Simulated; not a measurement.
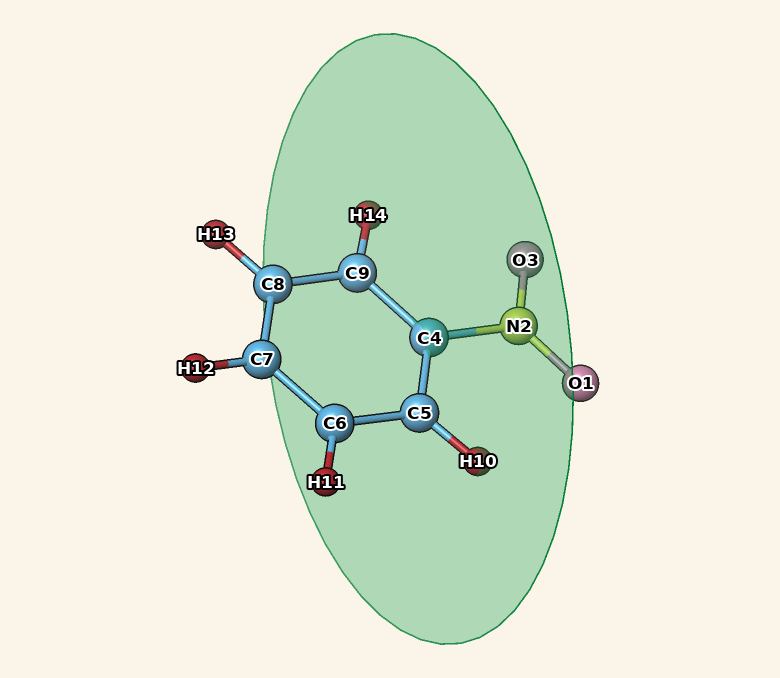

A disc through the centre of mass is drawn in. Depth is shown by fading: the farther an atom, the more it takes the colour of the background. Computed geometry: PBE0-D4/def2-TZVP optimisation.

Is the plane of the disc a mirror plane of the structure?

Answer. No. The point group is C2v, with 1 C2 axis and 2 mirror planes, and this plane isn't one of its mirror planes.

Run time: the PBE0-D4/def2-TZVP relaxation behind this (14 atoms in its input) took 23 s (wall time) on one NVIDIA H100 GPU, with 2 threads of AMD EPYC 7R13. The host and GPU were shared, and the program was a development build.
